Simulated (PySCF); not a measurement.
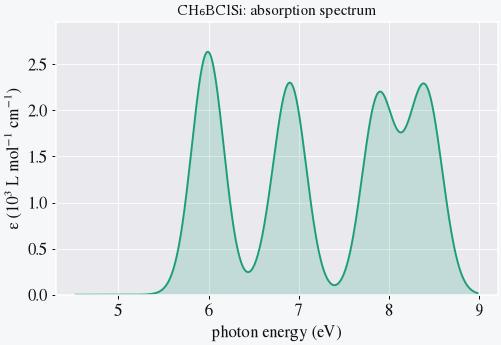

Computed absorption of CH₆BClSi, SMILES BC[SiH2]Cl. Vertical TDDFT excitations, CAM-B3LYP/def2-SVPD in PySCF, at a PBE0-D3(BJ)/def2-SVP geometry (no frequency check), gas phase. The lowest 10 singlet states are shown; each is broadened by a Gaussian of 1/e half-width 0.25 eV.

**Where is the maximum of the broadened curve, and how high is it?**

At about 6.0 eV (207 nm), with ε near 2600 L mol⁻¹ cm⁻¹.

**List the transitions behind the spectrum.**

```tsv
state	E (eV)	λ (nm)	f	main character
S1	5.73	216	0.000	HOMO−2 → LUMO (93 %)
S2	5.99	207	0.041	HOMO → LUMO (68 %)
S3	6.70	185	0.004	HOMO−1 → LUMO (88 %)
S4	6.91	179	0.034	HOMO−3 → LUMO (56 %)
S5	7.87	157	0.032	HOMO−4 → LUMO (68 %)
S6	8.12	153	0.003	HOMO−5 → LUMO (74 %)
S7	8.28	150	0.010	HOMO → LUMO+2 (64 %)
S8	8.36	148	0.000	HOMO−1 → LUMO+2 (75 %)
S9	8.42	147	0.019	HOMO → LUMO+1 (53 %)
S10	8.48	146	0.008	HOMO−1 → LUMO+1 (64 %)
```

Note: one conformer of a flexible molecule; core orbitals are frozen in the response.

The TDDFT CAM-B3LYP/def2-SVPD run behind this (10 atoms in its input) took 78 s (wall time) on one thread of Arm Neoverse V1, with a peak memory of 0.69 GiB. The host was shared with other jobs.
